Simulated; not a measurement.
**FHO3Si2: density, localisation and related maps**

Input

```
crystal:
  periodic: [false, false, false]
  atoms:
    - {symbol: F, position_ang: [2.985878, -0.280695, -0.820964]}
    - {symbol: O, position_ang: [1.028199, 3.411731, 1.963653]}
    - {symbol: O, position_ang: [1.405307, 1.990154, -0.643670]}
    - {symbol: O, position_ang: [1.338594, 0.518483, 1.260875]}
    - {symbol: Si, position_ang: [1.231955, 2.203840, 1.037419]}
    - {symbol: Si, position_ang: [1.525274, 0.295774, -0.426717]}
    - {symbol: H, position_ang: [0.494562, -0.521273, -1.094120]}
basis:
  gaussian:
    orbitals: def2-TZVPD
output: {forces: true, orbitals: {seedname: orbitals}}
hamiltonian:
  xc: {name: PBE0}
```

Run with:

```sh
dft run input.yaml --threads 1 --pin off --max-ram 2610MiB --events-out events.jsonl --progress --plain --runs-dir runs
```

Geometry: BLYP-D3(BJ)/def2-SVP.

Computed with isolated molecule in a Gaussian basis; Kohn-Sham density functional theory, functional PBE0.

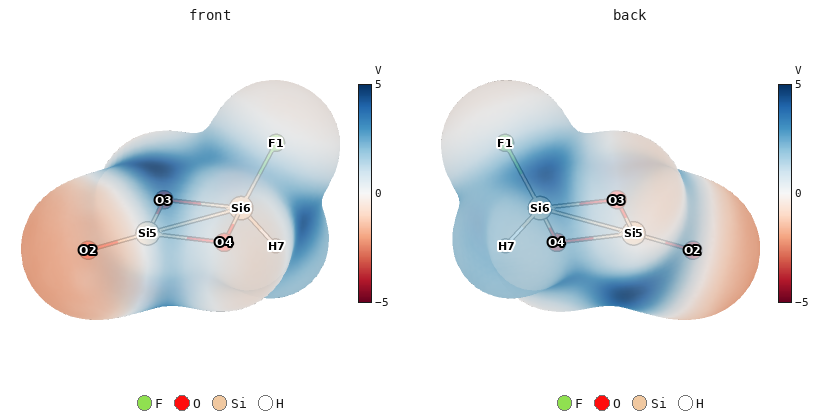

Figure 1. The electrostatic potential painted on the density surface at 0.004 e/bohr³, seen from the front and from behind; red is negative and blue positive.

Where is the surface potential most negative and most positive?

The most negative region (about −1.9 V) lies over O2, the most positive (about +4.6 V) over Si5. O2 is a likely acceptor of a hydrogen bond.

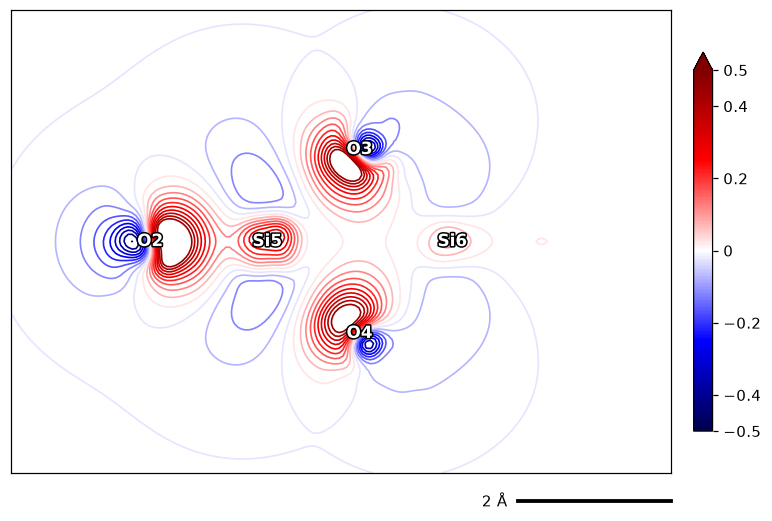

Figure 2. The LUMO on the plane of atoms Si5, O3 and Si6 (values in Å⁻³ᐟ²; the overall sign is arbitrary).

Where does this orbital lie, and at what energy?

It lies mainly on Si5 (about 55 %), O2 (about 15 %), Si6 (about 10 %), O3 (about 10 %) and O4 (about 10 %). Its energy is −2.19 eV.

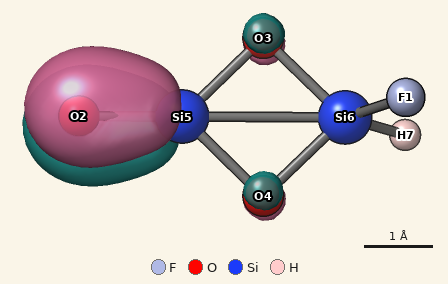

Figure 3. The HOMO−1 at ±0.15 Å⁻³ᐟ² (teal and pink are the two phases), seen from one side.

Where does this orbital lie, and at what energy?

By Hirshfeld shares it lies mainly on O2 (about 75 %) and Si5 (about 20 %). Its energy is −9.41 eV.

Run time: the run behind this (7 atoms in its input) took 23 s (wall time) on one thread of Arm Neoverse V2. The host was shared, so the time is rough. The program was a development build.
